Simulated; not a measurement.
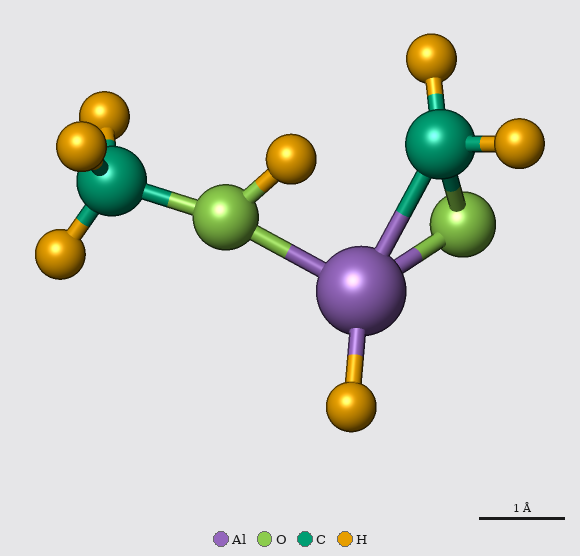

C$_{2}$H$_{7}$AlO$_{2}$, before the constrained relaxation. A ball-and-stick model, seen face on.

The reaction that was planned forms O2–H6, Al1–C5 and breaks Al1–O2, C5–H6 (atoms numbered from 1 in input order).

Theory: RKS PBE0-D4/def2-SVP.

The input:
```yaml
crystal:
  periodic: [false, false, false]
  atoms:
    - {symbol: Al, position_ang: [-0.921400, -0.265500, -1.060400]}
    - {symbol: O, position_ang: [0.266100, -0.674800, 0.255100]}
    - {symbol: C, position_ang: [1.093700, -1.259300, 1.245000]}
    - {symbol: O, position_ang: [-1.982700, 0.957400, -0.629500]}
    - {symbol: C, position_ang: [-0.603600, 1.681700, -0.743700]}
    - {symbol: H, position_ang: [0.319700, 0.392900, 0.043600]}
    - {symbol: H, position_ang: [-0.863900, -1.248600, -2.199100]}
    - {symbol: H, position_ang: [2.142700, -1.037800, 1.035100]}
    - {symbol: H, position_ang: [0.829100, -0.881400, 2.234700]}
    - {symbol: H, position_ang: [0.942700, -2.337800, 1.219800]}
    - {symbol: H, position_ang: [-0.712300, 2.387900, -1.569400]}
    - {symbol: H, position_ang: [-0.510100, 2.285300, 0.168800]}
basis:
  gaussian: {orbitals: def2-SVP}
hamiltonian: {xc: pbe0, dispersion: d4}
relax: {f_tol: 0.04, max_steps: 150, escape_saddle: false, constraints: [{distance: [1, 5]}, {distance: [0, 4]}, {distance: [0, 1]}, {distance: [4, 5]}]}
```

Run as
```bash
dft run in.yaml --threads 8 --pin off --events-out ev --progress --plain --max-ram 19148MiB
```

Question: Predict the outcome.

Answer: After 14 accepted moves (15 points after the start) the energy has fallen by 0.408 eV. Largest force component left free by the constraints: 1.5 eV/Å at the start, 0.0098 eV/Å at the end. The line search rejected the trial step at point 7 of the run, counted from 0. The atom that moves furthest after the best rigid fit is H9 (0.76 Å). By element the largest moves are H 0.76 Å, O 0.67 Å, C 0.24 Å, Al 0.18 Å. Some distances before and after: O4–C5 1.562 → 1.463 Å, Al1–H7 1.505 → 1.570 Å, Al1–O4 1.676 → 1.738 Å, C5–H12 1.098 → 1.110 Å. Bond angles that change, for instance: Al1–O2–C3 168.4° → 128.8°, C5–Al1–H7 138.6° → 148.6°, O2–Al1–O4 113.1° → 105.1°.

History of the run:

| step | E − E(0), eV | largest force component, eV/Å | note |
| --- | --- | --- | --- |
| 0 | 0.0000 | 1.5002 |  |
| 1 | -0.2129 | 1.0513 |  |
| 2 | -0.2864 | 0.4292 |  |
| 3 | -0.3185 | 0.1947 |  |
| 4 | -0.3466 | 0.1639 |  |
| 5 | -0.3591 | 0.1411 |  |
| 6 | -0.3742 | 0.1647 |  |
| 7 | -0.3727 | 0.5146 | rejected |
| 8 | -0.3866 | 0.1259 |  |
| 9 | -0.3947 | 0.0969 |  |
| 10 | -0.4010 | 0.1223 |  |
| 11 | -0.4041 | 0.1472 |  |
| 12 | -0.4058 | 0.0956 |  |
| 13 | -0.4071 | 0.0716 |  |
| 14 | -0.4074 | 0.0461 |  |
| 15 | -0.4077 | 0.0098 |  |

The structure at the end:

```xyz
12

Al   -0.7683   -0.3523   -1.1127
O     0.7717   -0.6058   -0.1788
C     0.9415   -1.1007    1.1452
O    -1.7273    0.7101   -0.1273
C    -0.6465    1.5751   -0.5994
H     0.7065    0.4762   -0.2908
H    -1.1008   -1.4297   -2.2050
H     1.9762   -0.9284    1.4716
H     0.2394   -0.6100    1.8368
H     0.7475   -2.1825    1.1359
H    -0.9864    2.3421   -1.3164
H    -0.1534    2.1058    0.2409
```

The end point in the same view:

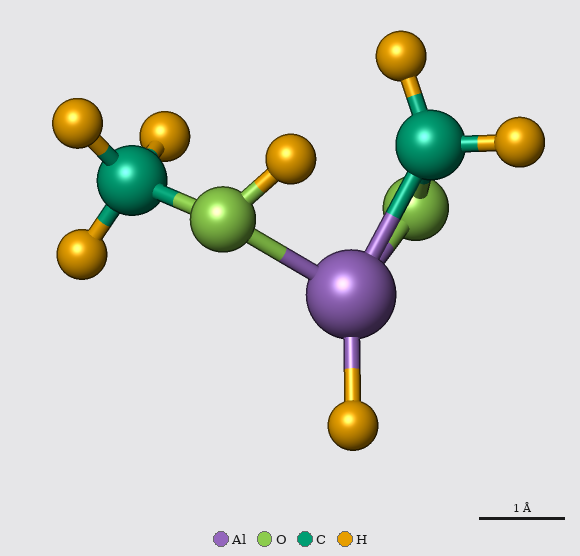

Run time: the PBE0-D4/def2-SVP run behind this (12 atoms in its input) took 14 s on 8 threads of Arm Neoverse V2. The host was shared with other jobs. The program was a development build.
